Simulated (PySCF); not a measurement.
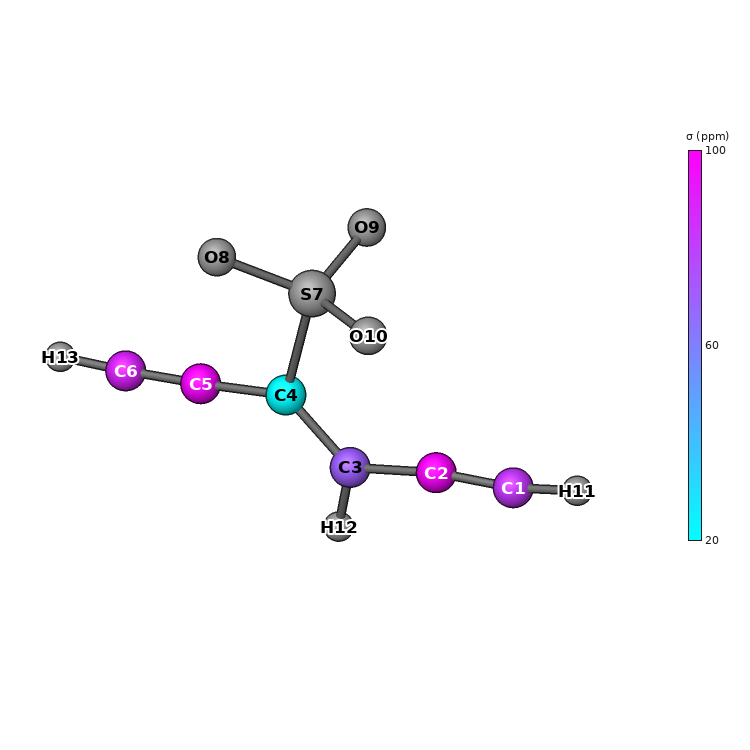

Atoms are coloured by their isotropic NMR shieldings (C only, the others grey). The species has charge −1 and is a spin singlet. Geometry: an image of a reaction path computed with GFN2-xTB, not a minimum. Level of theory: GIAO PBE0/pcSseg-1 NMR shielding, non-relativistic, gas phase (PySCF 2.14.0).

> Which C atom is the most shielded (lowest chemical shift)?

C2 (98.2 ppm).

> Which C atom is the least shielded (highest chemical shift)?

C4 (20.8 ppm).

> How wide is the range of C shifts?

77.4 ppm.

Give the isotropic NMR shieldings of the C atoms atom by atom.

```
atom  σ (ppm)
  C1     82.4
  C2     98.2
  C3     69.9
  C4     20.8
  C5     97.8
  C6     89.0
```

Timing: the PBE0/pcSseg-1 NMR shielding run behind this (13 atoms in its input) took 27 s (wall time) on one thread of Intel Xeon Platinum 8488C, with a peak memory of 0.92 GiB. The host was shared with other jobs.
